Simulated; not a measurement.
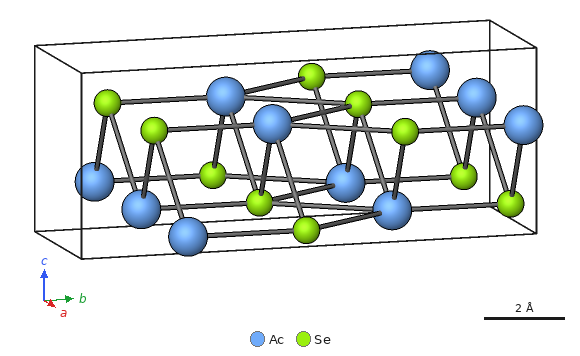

Crystalline AcSe (built on the CrB type) (coarse preliminary run), before the relaxation. Style: ball-and-stick. Shown: the conventional cell (2 times the calculation's cell), repeated 2 × 1 × 1 with one cell outlined, slightly off an axis. Lengths and directions refer to the drawn axes.

Case: volume 29.002 Å^3/atom.

Computed with DFT PBEsol, scalar-relativistic, plane waves, PAW.

Input
```yaml
crystal:
  lattice:
    - [2.0121763281, -6.0238658011, 0.0]
    - [2.0121763281, 6.0238658011, 0.0]
    - [0.0, 0.0, 4.7854624096]
  atoms:
    - { symbol: Ac, position: [0.8685436608, 0.1314563392, 0.25] }
    - { symbol: Ac, position: [0.1314563392, 0.8685436608, 0.75] }
    - { symbol: Se, position: [0.6085367635, 0.3914632365, 0.25] }
    - { symbol: Se, position: [0.3914632365, 0.6085367635, 0.75] }
basis:
  ecutwfc: 600
  ecutrho_ratio: 5
kpoints:
  mp_grid: { grid: [4, 4, 4] }
hamiltonian:
  xc: pbesol
scf:
  occupations: { method: gaussian, width: 0.05 }
output:
  forces: true
  stress: true
  eigenvalues: true
relax:
  f_tol: 0.01
  max_steps: 40
  cell: { stress_tol: 0.1, fix: [volume] }
```

Predict the outcome.

The largest moves relative to the cell, 0.015 Å, are those of Ac1 and Ac2. Ac1 goes along +b. Largest moves by element: Ac 0.015 Å, Se 0.007 Å. The drawn cell changes at constant volume: a 4.024 → 4.042 Å (+0.4 %), b 12.048 → 12.108 Å (+0.5 %), c 4.785 → 4.741 Å (−0.9 %). Near-neighbour distances that change, for instance: Ac1–Se3 3.523 → 3.557 Å, Ac1–Se4 3.139 → 3.128 Å, Ac1–Se3 (another image) 3.132 → 3.126 Å. The space group stays Cmcm (No. 63). The energy falls by 0.2 meV per atom in 4 accepted moves (6 points after the start). Largest force component: 0.012 eV/Å at the start, 0.0038 eV/Å at the end. Pressure: 0.05 GPa at the start and 0.37 GPa at the end. The line search rejected the trial step at point 4 of the run. At 1 point the geometry stayed and the basis and grid were re-selected for the new cell (energy shift of less than 0.05 meV per atom at most each time). The run took of the order of 2.8 core-minutes on a shared host.

Final geometry:

```
CELL_PARAMETERS angstrom
2.02082 -6.05397 0.00000
2.02082 6.05397 0.00000
0.00000 0.00000 4.74129
ATOMIC_POSITIONS crystal
Ac 0.86733 0.13267 0.25000
Ac 0.13267 0.86733 0.75000
Se 0.60912 0.39088 0.25000
Se 0.39088 0.60912 0.75000
```

After the run, drawn alike:

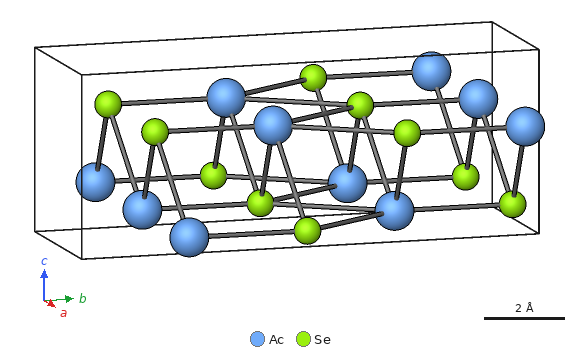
